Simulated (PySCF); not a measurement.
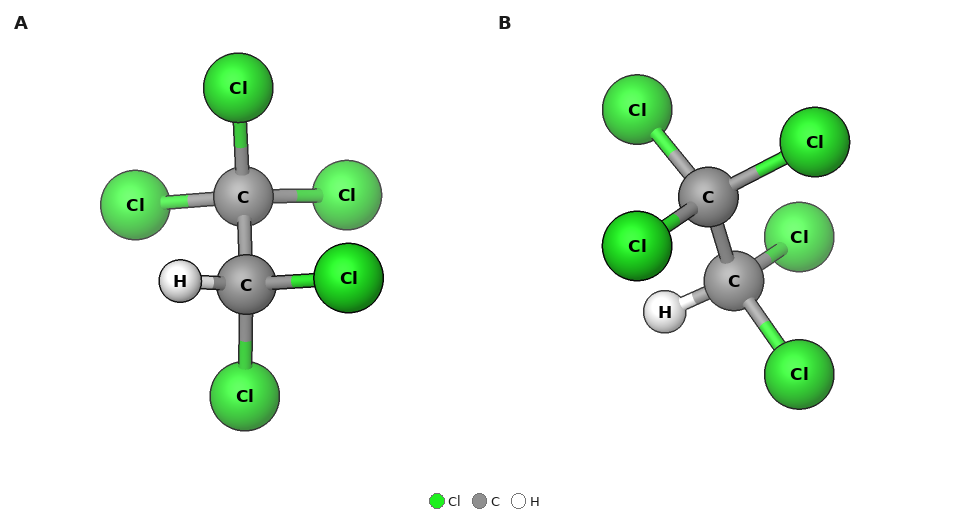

Distant atoms are faded towards the background colour. The geometry was computed by an optimisation with PBE0-D3(BJ)/def2-SVP. No frequency run is at hand to confirm it as a minimum.

Can A be turned into B by a rotation alone?

Answer. Yes. They are the same structure, C2HCl5 (ClC(Cl)C(Cl)(Cl)Cl), seen from two directions. With point group Cs it is achiral, so its mirror image would be the same too.

Cost: the PBE0-D3(BJ)/def2-SVP geometry optimisation behind this (8 atoms in its input) took 32 s on one thread (processor not recorded).
